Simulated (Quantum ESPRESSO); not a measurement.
# Core-hole calculation of the P K edge in PIr2 (Fm-3m), part 2 of 4

Aim: the near-edge shape at the P K edge of PIr2 (Fm-3m), and what the core hole does to it.

Quantum ESPRESSO 7.5; X-ray absorption near-edge structure, plane-wave PAW PBEsol, one-electron final states by a Lanczos continued fraction.

So far. Step 2 (The field without a hole): The mesh shows no gap, so the system is treated as a metal and the core electron is put at the Fermi level (neutral cell). Step 3 (Spectrum without a core hole, P atom 3): Main maxima below 24 eV (height): 2.3 eV (1.24), 3.9 eV (1.58), 8.4 eV (2.06), 11.2 eV (1.18), 13.9 eV (1.04) and 17.6 eV (1.05). A K edge sees empty p states on the absorber.

The database entry behind the starting cell differs from later determinations by our own check (0.1 to 0.3 % short, probably kX units), so it need not match the best structure at ambient conditions.

### Step 6. The atom with a core hole

Level of this step: all-electron atom with a core hole and its PAW potential, PBEsol, scalar-relativistic (Quantum ESPRESSO).

The frozen core must hold the hole, so the absorber gets a data set of its own.

The input, P.pbesol-nl-kjpaw-1sch.ld1.in:

```
&input
   title='P', zed=15., rel=1, iswitch=3, dft='PBESOL',
   config='1s1 2s2 2p6 3s2 3p4 3d-1'
/
&inputp
   file_pseudopw='P.pbesol-nl-kjpaw-1sch.UPF', author='',
   lpaw=.true.,
   pseudotype=3,
   lloc=2,
   which_augfun='PSQ',
   rmatch_augfun_nc=.true.,
   nlcc=.true.,
   new_core_ps=.true.,
   rcore=1.5,
   tm=.true.,
   zval=6,
   lgipaw_reconstruction=.true., use_paw_as_gipaw=.true.
/
5
3S  1  0  2.00  0.00  1.50  1.80  0.0
3S  1  0  0.00  6.00  1.50  1.80  0.0
3P  2  1  4.00  0.00  1.50  1.80  0.0
3P  2  1  0.00  3.00  1.50  1.80  0.0
3D  3  2  0.00  1.50  1.70  1.70  0.0
```

On the command line:

```bash
> ld1.x < P.pbesol-nl-kjpaw-1sch.ld1.in > P.pbesol-nl-kjpaw-1sch.ld1.out
```

The log of the run:

```text
     [... banner and references ...]
PAW data will be used for GIPAW calculation
     --------------------------- All-electron run ----------------------------

     P
     scalar relativistic calculation

     atomic number is 15.00
     dft =PBESOL   lsd =0 sic =0 latt =0  beta=0.20 tr2=1.0E-14
     Exchange-correlation= PBESOL
                           (   1   4  10   8   0   0   0)
     mesh =1147 r(mesh) = 101.18493 a.u. xmin = -7.00 dx = 0.01250
     1 Ry =  13.60569312 eV, c = 137.03599908

     n l     nl                  e(Ry)          e(Ha)          e(eV)
     1 0     1S 1( 1.00)      -164.1068       -82.0534     -2232.7866
     2 0     2S 1( 2.00)       -14.8597        -7.4298      -202.1763
     2 1     2P 1( 6.00)       -11.5327        -5.7663      -156.9103
[...]
final scf error:  6.3E-15 reached in  33 iterations

     Etot =    -524.574646 Ry,    -262.287323 Ha,   -7137.201649 eV

     Ekin =     525.543889 Ry,     262.771945 Ha,    7150.388877 eV
     Encl =   -1281.256246 Ry,    -640.628123 Ha,  -17432.379293 eV
     Eh   =     268.473324 Ry,     134.236662 Ha,    3652.765662 eV
     Exc  =     -37.335613 Ry,     -18.667807 Ha,    -507.976895 eV

     normalization and overlap integrals

     s(1S/1S) =  1.000000  <r> =   0.1017  <r2> =    0.0139  r(max) =   0.0667
     s(1S/2S) = -0.000988
     s(1S/3S) = -0.000303
     s(2S/2S) =  1.000000  <r> =   0.4930  <r2> =    0.2891  r(max) =   0.4033
     s(2S/3S) = -0.000161
     s(2P/2P) =  1.000000  <r> =   0.4445  <r2> =    0.2467  r(max) =   0.3261
     s(2P/3P) = -0.000117
     s(3S/3S) =  1.000000  <r> =   1.7339  <r2> =    3.5003  r(max) =   1.4433
     s(3P/3P) =  1.000000  <r> =   2.0623  <r2> =    5.1203  r(max) =   1.5951

[...]
final scf error:  6.3E-15 reached in  33 iterations

     Etot =    -524.574646 Ry,    -262.287323 Ha,   -7137.201649 eV

     Ekin =     525.543889 Ry,     262.771945 Ha,    7150.388877 eV
     Encl =   -1281.256246 Ry,    -640.628123 Ha,  -17432.379293 eV
     Eh   =     268.473324 Ry,     134.236662 Ha,    3652.765662 eV
     Exc  =     -37.335613 Ry,     -18.667807 Ha,    -507.976895 eV

     normalization and overlap integrals

     s(1S/1S) =  1.000000  <r> =   0.1017  <r2> =    0.0139  r(max) =   0.0667
     s(1S/2S) = -0.000988
     s(1S/3S) = -0.000303
     s(2S/2S) =  1.000000  <r> =   0.4930  <r2> =    0.2891  r(max) =   0.4033
     s(2S/3S) = -0.000161
     s(2P/2P) =  1.000000  <r> =   0.4445  <r2> =    0.2467  r(max) =   0.3261
     s(2P/3P) = -0.000117
     s(3S/3S) =  1.000000  <r> =   1.7339  <r2> =    3.5003  r(max) =   1.4433
     s(3P/3P) =  1.000000  <r> =   2.0623  <r2> =    5.1203  r(max) =   1.5951

     ------------------------ End of All-electron run ------------------------

     ---------------------- Testing the pseudopotential ----------------------

     P
     scalar relativistic calculation

     atomic number is 15.00   valence charge is  6.00
     dft = SLA  PW   PSX  PSC   lsd =0 sic =0 latt =0  beta=0.20 tr2=1.0E-14
     mesh =1147 r(mesh) = 101.18493 xmin = -7.00 dx = 0.01250

     n l     nl             e AE (Ry)        e PS (Ry)    De AE-PS (Ry)
     1 0     3S   1( 2.00)       -1.20669       -1.20669        0.00000
     2 1     3P   1( 4.00)       -0.52107       -0.52108        0.00000

     eps = 7.2E-15  iter =  4

     Etot =    -524.574646 Ry,    -262.287323 Ha,   -7137.201649 eV
     Etotps =   -52.307589 Ry,     -26.153795 Ha,    -711.681009 eV

     Ekin =      25.887008 Ry,      12.943504 Ha,     352.210688 eV
     Encl =     -57.630675 Ry,     -28.815338 Ha,    -784.105280 eV
     Ehrt =      16.771688 Ry,       8.385844 Ha,     228.190442 eV
     Ecxc =     -37.335611 Ry,     -18.667805 Ha,    -507.976859 eV
     (Ecc =      -0.395143 Ry,      -0.197572 Ha,      -5.376198 eV)

     ---------------------- End of pseudopotential test ----------------------
```

It took 0.74 s on 1 MPI rank of Arm Neoverse V1, shared host; peak memory 0.12 GiB.

Removing the core electron and adding it to the valence shell costs the free atom 2150.4 eV.

### Step 7. Supercell with XCH, P atom 3

The holes are 5.5 Å apart. The excited electron is kept in the cell, where it fills the lowest empty states and screens the hole.

The input, scf.in:

```
&control
   calculation='scf', prefix='x', pseudo_dir='../pp', outdir='tmp', tprnfor=.true.
/
&system
   ibrav=0, nat=12, ntyp=3, nbnd=58
   ecutwfc=40, ecutrho=340
   occupations='smearing', smearing='mv', degauss=0.015
/
&electrons
   conv_thr=1.2e-07, electron_maxstep=120
   mixing_beta=0.5
/
ATOMIC_SPECIES
Ir 1.0 Ir.pbesol-n-kjpaw.UPF
P0 1.0 P.pbesol-nl-kjpaw-1sch.UPF
P 1.0 P.pbesol-nl-kjpaw.UPF
CELL_PARAMETERS angstrom
  0.00000000 -5.53500000 0.00000000
  -5.53500000 0.00000000 0.00000000
  0.00000000 0.00000000 -5.53500000
ATOMIC_POSITIONS crystal
Ir   0.25000000 0.25000000 0.25000000
Ir   0.75000000 0.25000000 0.75000000
Ir   0.25000000 0.75000000 0.75000000
Ir   0.75000000 0.75000000 0.25000000
Ir   0.75000000 0.75000000 0.75000000
Ir   0.25000000 0.75000000 0.25000000
Ir   0.75000000 0.25000000 0.25000000
Ir   0.25000000 0.25000000 0.75000000
P0   0.00000000 0.00000000 0.00000000
P    0.50000000 0.00000000 0.50000000
P    0.00000000 0.50000000 0.50000000
P    0.50000000 0.50000000 0.00000000
K_POINTS automatic
5 5 5 0 0 0
```

On the command line:

```bash
> OMP_NUM_THREADS=1 mpirun --oversubscribe --bind-to none -np 4 pw.x -nk 4 -in scf.in > scf.out
```

The log of the run:

```text
     [... banner and references ...]
[banner, memory and clock lines left out]
using ibrav=0 with symmetry is DISCOURAGED, use correct ibrav instead

     G-vector sticks info

     bravais-lattice index     =            0
     lattice parameter (alat)  =      10.4596  a.u.
     unit-cell volume          =    1144.3252 (a.u.)^3
     number of atoms/cell      =           12
     number of atomic types    =            3
     number of electrons       =        93.00
     number of Kohn-Sham states=           58
     kinetic-energy cutoff     =      40.0000  Ry
     charge density cutoff     =     340.0000  Ry
     scf convergence threshold =      1.2E-07
     mixing beta               =       0.5000
     number of iterations used =            8  plain     mixing
     Exchange-correlation= SLA  PW   PSX  PSC
                           (   1   4  10   8   0   0   0)

     celldm(1)=  10.459634  celldm(2)=   0.000000  celldm(3)=   0.000000
     celldm(4)=   0.000000  celldm(5)=   0.000000  celldm(6)=   0.000000

     crystal axes: (cart. coord. in units of alat)
               a(1) = (   0.000000  -1.000000   0.000000 )
               a(2) = (  -1.000000   0.000000   0.000000 )
               a(3) = (   0.000000   0.000000  -1.000000 )

     reciprocal axes: (cart. coord. in units 2 pi/alat)
               b(1) = ( -0.000000 -1.000000 -0.000000 )
               b(2) = ( -1.000000 -0.000000 -0.000000 )
               b(3) = ( -0.000000 -0.000000 -1.000000 )

     PseudoPot. #1 for Ir:     Pseudo is Projector augmented-wave + core cor, Zval =  9.0

     ../pp/P.pbesol-nl-kjpaw-1sch.UPF
     Pseudo is Projector augmented-wave + core cor, Zval =  6.0
[...]
k =-0.0000-0.0000-0.0000 (  4945 PWs)   bands (ev):

     0.4546   2.6418   3.9150   3.9150   6.9945   6.9945   6.9945   8.5045
     8.5045   8.5045  10.4539  10.4539  10.5704  10.5704  10.5704  11.0018
    11.0018  11.0018  11.3348  11.3348  11.3348  11.3416  11.3416  11.3416
    11.5170  11.5960  11.5960  13.9464  13.9464  13.9464  14.0047  14.0047
    14.0047  15.3423  15.3423  15.3423  15.5288  15.5288  15.5288  15.8877
    15.8877  15.8877  16.2046  16.3669  16.3944  16.3944  17.9293  17.9293
    17.9293  17.9837  17.9837  17.9837  18.0787  18.0787  20.2950  20.2950
    20.2950  21.2913

     [... bands of 9 further k-points ...]

     the Fermi energy is    16.6161 ev

!    total energy              =   -5908.07004625 Ry
     total all-electron energy =   -287740.307859 Ry
     estimated scf accuracy    <       0.00000002 Ry
     smearing contrib. (-TS)   =       0.00009763 Ry
     internal energy E=F+TS    =   -5908.07014388 Ry

     The total energy is F=E-TS. E is the sum of the following terms:
     one-electron contribution =     154.69921258 Ry
     hartree contribution      =      32.03655923 Ry
     xc contribution           =    -207.25282597 Ry
     ewald contribution        =    -458.00581614 Ry
     one-center paw contrib.   =   -5429.54727358 Ry

     convergence has been achieved in  11 iterations

     Forces acting on atoms (cartesian axes, Ry/au):

     atom    1 type  1   force =    -0.00000996   -0.00000996   -0.00000996
     atom    2 type  1   force =    -0.00000996    0.00000996    0.00000996
     atom    3 type  1   force =     0.00000996   -0.00000996    0.00000996
[...]
atom   11 type  3   force =    -0.00000000   -0.00000000   -0.00000000
     atom   12 type  3   force =    -0.00000000   -0.00000000   -0.00000000

     Total force =     0.000049     Total SCF correction =     0.000519
     SCF correction compared to forces is large: reduce conv_thr to get better values

     XML data file, charge density, pseudopotentials, collected wavefunctions
```

Run time: 44 s. Hardware: 4 MPI ranks; peak memory 0.24 GiB.

Energy with the hole: -3914906.328 eV, cores included.

### Step 8. Spectrum with XCH, P atom 3

The Lanczos recursion gives the spectrum without computing empty bands; each polarisation needs a run of its own on the full k mesh. xe0 is set between filled and empty states, and states below it are cut, here at the Fermi level, which holds the excited electron. The file of filecore holds the core orbital, taken from the hole-free data set.

The input, xspectra.in:

```
&input_xspectra
   calculation='xanes_dipole', edge='K'
   prefix='x', outdir='tmp', xiabs=2, xe0=16.6161
   xonly_plot=.false., x_save_file='xanes.sav'
   xniter=3000, xcheck_conv=20, xerror=0.005
   xcoordcrys=.false., xepsilon(1)=1, xepsilon(2)=0, xepsilon(3)=0
/
&plot
   xnepoint=413, xemin=-10, xemax=45, terminator=.true., cut_occ_states=.true.
   xgamma=0.4
/
&pseudos
   filecore='../P.wfc'
/
&cut_occ
   cut_desmooth=0.1, cut_stepl=0.05, cut_stepu=0.05, cut_ierror=1e-5
/
6 6 6 0 0 0
```

On the command line:

```bash
> OMP_NUM_THREADS=1 mpirun --oversubscribe --bind-to none -np 4 xspectra.x -nk 4 -in xspectra.in > xspectra.out
```

The log of the run:

```text
     [... banner and references ...]
Reading input_file

     calculation: xanes_dipole

     xepsilon  [cartesian coordinates]:   1.000000   0.000000   0.000000

     xonly_plot: FALSE
        => complete calculation: Lanczos + spectrum plot

     filecore (core-wavefunction file): ../P.wfc

     main plot parameters:
        cut_occ_states: TRUE
        gamma_mode:  constant
        -> using xgamma [eV]:  0.40
        xemin [eV]: -10.00
        xemax [eV]:  45.00
        xnepoint:  413
        xe0 [eV]:  16.616100 (energy zero read in input file)

     WARNING: variable ef_r is obsolete

                      Reading SCF save directory: x.save

     tmp/x.save/

     Exchange-correlation= PBESOL
                           (   1   4  10   8   0   0   0)

     G-vector sticks info

                           Getting the Fermi energy

     From SCF save directory:
        ehomo [eV]:   16.8668 (highest occupied level)
        elumo [eV]:   16.9864 (lowest occupied level)
        ef    [eV]:   16.8668

     -> ef (in eV) will be written in x_save_file

                           Energy zero of the spectrum

     -> ef will NOT be used as energy zero of the spectrum
       (because xe0 read in input file)

     G-vector sticks info

     bravais-lattice index     =            0
     lattice parameter (alat)  =      10.4596  a.u.
     unit-cell volume          =    1144.3252 (a.u.)^3
     number of atoms/cell      =           12
     number of atomic types    =            3
     number of electrons       =        93.00
     number of Kohn-Sham states=           58
     kinetic-energy cutoff     =      40.0000  Ry
     charge density cutoff     =     340.0000  Ry
     Exchange-correlation= PBESOL
                           (   1   4  10   8   0   0   0)

     celldm(1)=  10.459634  celldm(2)=   0.000000  celldm(3)=   0.000000
     celldm(4)=   0.000000  celldm(5)=   0.000000  celldm(6)=   0.000000

     crystal axes: (cart. coord. in units of alat)
               a(1) = (   0.000000  -1.000000   0.000000 )
               a(2) = (  -1.000000   0.000000   0.000000 )
               a(3) = (   0.000000   0.000000  -1.000000 )

     reciprocal axes: (cart. coord. in units 2 pi/alat)
               b(1) = ( -0.000000 -1.000000 -0.000000 )
               b(2) = ( -1.000000 -0.000000 -0.000000 )
               b(3) = ( -0.000000 -0.000000 -1.000000 )

     PseudoPot. #1 for Ir:     Pseudo is Projector augmented-wave + core cor, Zval =  9.0

     ../pp/P.pbesol-nl-kjpaw-1sch.UPF
     Pseudo is Projector augmented-wave + core cor, Zval =  6.0
     Shape of augmentation charge: PSQ
     Using radial grid of 1147 points,  4 beta functions with:
                l(1) =   0
                l(2) =   0
                l(3) =   1
                l(4) =   1
     Q(r) pseudized with 0 coefficients

     ../pp/P.pbesol-nl-kjpaw.UPF
     Pseudo is Projector augmented-wave + core cor, Zval =  5.0
     Shape of augmentation charge: PSQ
     Using radial grid of 1147 points,  4 beta functions with:
                l(1) =   0
                l(2) =   0
                l(3) =   1
                l(4) =   1
     Q(r) pseudized with 0 coefficients

     atomic species   valence    mass     pseudopotential
     Ir                9.00     1.00000     Ir( 1.00)
     P0                6.00     1.00000     P ( 1.00)
     P                 5.00     1.00000     P ( 1.00)

     48 Sym. Ops., with inversion, found

   Cartesian axes

     site n.     atom                  positions (alat units)
         1        Ir     tau(   1) = (  -0.2500000  -0.2500000  -0.2500000  )
         2        Ir     tau(   2) = (  -0.2500000  -0.7500000  -0.7500000  )
         3        Ir     tau(   3) = (  -0.7500000  -0.2500000  -0.7500000  )
         4        Ir     tau(   4) = (  -0.7500000  -0.7500000  -0.2500000  )
         5        Ir     tau(   5) = (  -0.7500000  -0.7500000  -0.7500000  )
         6        Ir     tau(   6) = (  -0.7500000  -0.2500000  -0.2500000  )
         7        Ir     tau(   7) = (  -0.2500000  -0.7500000  -0.2500000  )
         8        Ir     tau(   8) = (  -0.2500000  -0.2500000  -0.7500000  )
         9        P0     tau(   9) = (   0.0000000   0.0000000   0.0000000  )
        10        P      tau(  10) = (   0.0000000  -0.5000000  -0.5000000  )
        11        P      tau(  11) = (  -0.5000000   0.0000000  -0.5000000  )
        12        P      tau(  12) = (  -0.5000000  -0.5000000   0.0000000  )

     number of k points=   216  Marzari-Vanderbilt smearing, width (Ry)=  0.0150

     Number of k-points >= 100: set verbosity='high' to print them.

     Dense  grid:   121409 G-vectors     FFT dimensions: (  64,  64,  64)

     Smooth grid:    39127 G-vectors     FFT dimensions: (  45,  45,  45)

     The potential is recalculated from file :
     tmp/x.save/charge-density

     Starting wfcs are   88 atomic wfcs
     Checking if some PAW data can be deallocated...

               Reading core wavefunction file for the absorbing atom

     ../P.wfc successfully read

                              Attributing the PAW radii
                     for the absorbing atom [units: Bohr radius]

        PAW proj 1: r_paw(l= 0)= 2.70  (1.5*r_cut)
        PAW proj 2: r_paw(l= 0)= 2.70  (1.5*r_cut)
        PAW proj 3: r_paw(l= 1)= 2.70  (1.5*r_cut)
        PAW proj 4: r_paw(l= 1)= 2.70  (1.5*r_cut)

        NB: The calculation will not necessary use all these r_paw values.
            - For a edge in the electric-dipole approximation,
              only the r_paw(l=1) values are used.
            - For a K edge in the electric-quadrupole approximation,
              only the r_paw(l=2) values are used.

            - For a L2 or L3 edge in the electric-quadrupole approximation,

              all projectors (s, p and d) are used.

                          Starting XANES calculation
                     in the electric dipole approximation

     Method of calculation based on the Lanczos recursion algorithm
        - STEP 1: Construction of a kpoint-dependent Lanczos basis,
          in which the Hamiltonian is tridiagonal (each 'iter'
          corresponds to the calculation of one more Lanczos vector)
        - STEP 2: Calculation of the cross-section as a continued fraction
          averaged over the k-points.

     ... Begin STEP 1 ...

        Radial transition matrix element(s) used in the calculation of the
        initial vector of the Lanczos basis (|tilde{phi}_abs> normalized)
        | For PAW proj. (l=1) #1: radial matrix element =   0.021024087
        | For PAW proj. (l=1) #2: radial matrix element =   0.030591072

NB: the    54 k-point are not all listed below because npool=  4
        |-------------------------------------------------------------
        ! k-point #     1:  (-0.0000, -0.0000, -0.0000),  0.0093,   1
        |-------------------------------------------------------------
 okvan= T
        |   Norm of the initial Lanczos vector: 0.20492938E-01
        |   Estimated error at iter     20:   1.00698060
        |   Estimated error at iter     40:   0.48062789
        |   Estimated error at iter     60:   0.47457215
        |   Estimated error at iter     80:   0.03845827
        |   Estimated error at iter    100:   0.01431112
        !   => CONVERGED at iter    120 with error=  0.00093260
        |-------------------------------------------------------------
        ! k-point #     2:  (-0.0000, -0.0000, -0.1667),  0.0093,   1
        |-------------------------------------------------------------
 okvan= T
        |   Norm of the initial Lanczos vector: 0.20491947E-01
[...]
!   => CONVERGED at iter    220 with error=  0.00133329
        |-------------------------------------------------------------
     [... 51 further k-points ...]
        ! k-point #    54:  (-0.3333, -0.1667, -0.8333),  0.0093,   1
        |-------------------------------------------------------------
 okvan= T
        |   Norm of the initial Lanczos vector: 0.20491911E-01
[...]
|   Estimated error at iter    280:   0.00766582
        |   Estimated error at iter    300:   0.01087087
        |   Estimated error at iter    320:   0.00513565
        !   => CONVERGED at iter    340 with error=  0.00268960

     Results of STEP 1 successfully written in x_save_file
     x_save_file name:
     ->  xanes.sav
     x_save_file version:  2

     ... End STEP 1 ...

     ... Begin STEP 2 ...

     The spectrum is calculated using the following parameters:
        xe0 [eV]:   16.6161
        the occupied states are elimintate from the spectrum
        xemin [eV]: -10.00
        xemax [eV]:  45.00
        xnepoint:  413
        constant broadening parameter [eV]:    0.400
        Core level energy [eV]:  -2146.
         (from electron binding energy of neutral atoms in X-ray data booklet)

     Cross-section successfully written in xanes.dat

     ... End STEP 2 ...

                                END JOB XSpectra
```

It took 1.9 min on 4 MPI ranks; peak memory 0.19 GiB; 7.7 min of CPU time.

The P K spectrum, P atom 3, excited-electron core hole (neutral cell) (energy from the energy zero of the input (xe0, at the border of filled and empty states); intensity scaled to a mean of 1 over the first 20 eV; the points at xe0, where the cut of filled states can leave a spike, are interpolated):

| E (eV) | intensity |
| --- | --- |
| -2.0 | 0.08 |
| -0.5 | 0.21 |
| 1.0 | 1.39 |
| 2.5 | 1.79 |
| 4.0 | 1.13 |
| 5.5 | 1.29 |
| 7.0 | 1.41 |
| 8.5 | 1.06 |
| 10.0 | 0.64 |
| 11.5 | 0.66 |
| 13.0 | 0.81 |
| 14.5 | 0.72 |
| 16.0 | 0.79 |
| 17.5 | 0.67 |
| 19.0 | 0.52 |
| 20.5 | 0.72 |
| 22.0 | 0.33 |
| 23.5 | 0.49 |
| 25.0 | 0.51 |
| 26.5 | 0.75 |
| 28.0 | 0.68 |
| 29.5 | 1.01 |
| 31.0 | 1.18 |

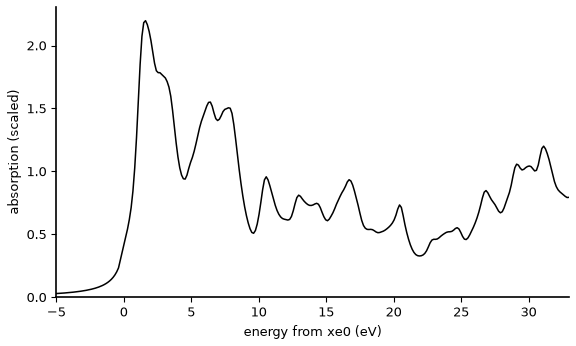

The P K edge, P atom 3, excited-electron core hole (neutral cell): main maxima at 1.6, 6.4 and 7.8 eV.

Main maxima below 24 eV (height): 1.6 eV (2.20), 6.4 eV (1.55), 7.8 eV (1.51), 10.6 eV (0.96), 13.0 eV (0.81) and 16.7 eV (0.93). 

The total-energy difference is 2153.78 eV. One term is added: -15.96 eV, since the hole is spin-paired here and a spin-polarised one costs that much less in the free atom (computed apart). The photon energy is then 2137.82 eV. The functional leaves an error in such absolute values: in the free atom PBEsol prices this hole 4.1 eV below PBE (computed apart), and PBE is itself good to a few eV.

[end of part 2 of 4]

[Banner, clock and machine lines of the logs are left out without a mark of their own.]

[Logs are printed without paths, hosts, clocks, repeated set-up lines and the standing remarks that a program may print on its own settings, such as how far it seeks lower states.]

[Hosts, paths, dates, database ids (printed as entryN), source tags and the programs' standing remarks are cut or masked in the printed files.]

[Lists of maxima count a maximum above −3 eV only where it reaches 4 % of the highest in the window and stands out from its surroundings by 2 % of it (1.5 % where it reaches 55 %); shoulders and weaker maxima are passed over, and of the rest the first, up to two pre-edge ones and the few strongest are named.]
